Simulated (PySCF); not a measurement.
BH$_{3}$O$_{3}$: frequency calculation

The run: frequency calculation of BH$_{3}$O$_{3}$ (boric acid), SMILES OB(O)O. Method and program: B3LYP/pcSseg-1 displacements along normal modes, gas phase (PySCF 2.14.0).

The input sets isotopic masses.

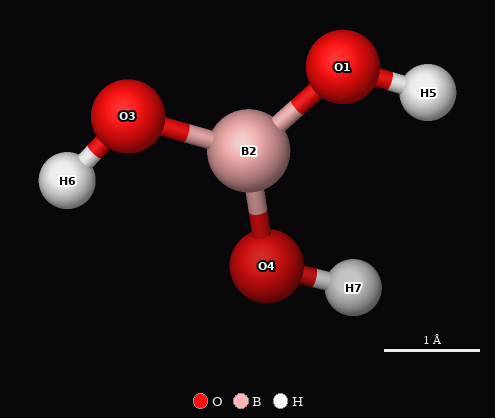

**Figure 1.** The structure (ball-and-stick view, seen at a tilt; atoms are numbered from 1 in the order of the input).

## Summary

```json
{"quantity": "outcome", "value": "converged"}
{"quantity": "wavenumbers, lowest and highest", "value": "291 and 3856 cm⁻¹"}
{"quantity": "hardware", "value": "1 CPU thread, shared host"}
{"quantity": "wall time", "value": "94 s"}
{"quantity": "peak memory", "value": "0.44 GiB"}
```

## Input
```
{"job": {"xc": "B3LYP", "basis": "pcSseg-1", "grid": 2, "temperatures": [298.15, 300], "kind": "vib", "mass_numbers": [16, 11, 18, 16, 1, 1, 1]}, "charge": 0, "multiplicity": 1}
O      1.379273     0.132803    -0.622740
B      0.038951     0.232120    -0.370058
O     -0.477484     1.488644    -0.301193
O     -0.813606    -0.833821    -0.182929
H      1.730090    -0.763128    -0.668617
H     -1.426149     1.474247    -0.119994
H     -0.417742    -1.711247    -0.237662
```

The first line tells a small driver script what to run in PySCF; the rest is the geometry in Å.

Launch command:
```bash
OMP_NUM_THREADS=1 python <driver script> task.json out
```

## What the program printed
```
mode    cm-1    km/mol   phi_rrr   E(+)/cm-1  E(-)/cm-1
  1    291.17     7.29       3.6      96.37      96.00
  2    436.45    24.31     -28.9      77.99      80.03
  3    447.54    10.23     -20.6      80.15      81.65
  4    477.95   211.98       3.3     102.72     102.79
  5    520.29   129.27      -0.1     115.20     115.26
  6    664.95    97.41      -0.3     119.80     119.85
  7    863.80     0.33    -136.0     150.68     160.47
  8    921.16   213.69      32.3     170.84     168.16
  9   1000.73   213.85     -28.8     180.98     183.04
 10   1022.50     5.07    -128.5     181.14     190.41
 11   1404.48   470.11     215.3     260.89     245.38
 12   1464.26   340.49     -22.9     263.05     264.65
 13   3813.69    84.00    2568.9     786.82     602.55
 14   3837.13    32.64   -2297.0     615.61     780.40
 15   3855.70    89.19   -2388.9     615.69     786.91
```

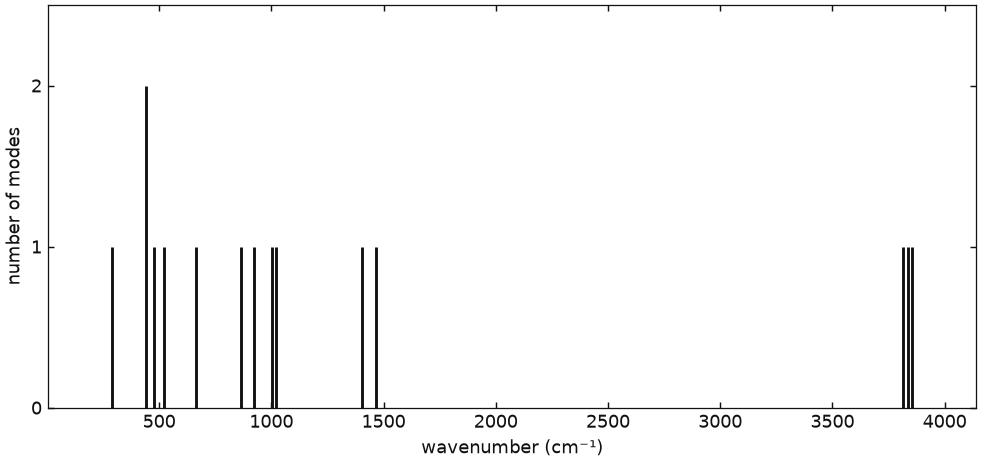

**Figure 2.** Harmonic vibrational wavenumbers from the force constants; neighbouring modes closer than 16 cm⁻¹ are counted in one stick. 15 modes from 291 to 3856 cm⁻¹, none imaginary.

Hardware used: one thread of Arm Neoverse V2. The machine was shared with other jobs.
